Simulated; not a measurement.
# States layer by layer in 1T-HfS₂ under 1T-MnSeTe

The density of states of 1T-HfS₂ under 1T-MnSeTe, projected onto the atoms of each layer (r²SCAN-D4, 18 × 18 k-points in the plane). Symbols along the top name the layers, the dashed line is the Fermi level. The brightest or darkest 1 % of values share one colour.

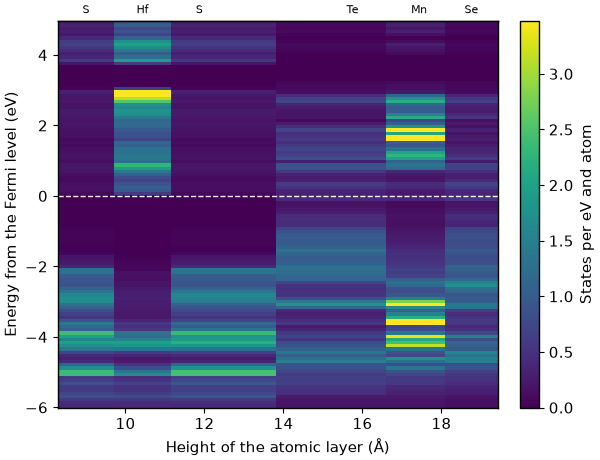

Within 1 eV of the Fermi level the Hf layer at 10.4 Å has the most states, 0.58 per eV and atom, and the S layers at 9.0 and 11.9 Å the fewest, 0.07. Spin–orbit coupling is left out. Both sheets share one cell in the plane, so at least one of them is strained.

Unless a measurement is named, the values are calculated.

Run time: 3.5 min on 4 threads of Arm Neoverse V1, shared host (SCF, bands and DOS, r2SCAN-D4, spin-polarised, HfMnTeSeS2, 6 atoms, k-mesh 18×18×1, cutoff 500 eV).
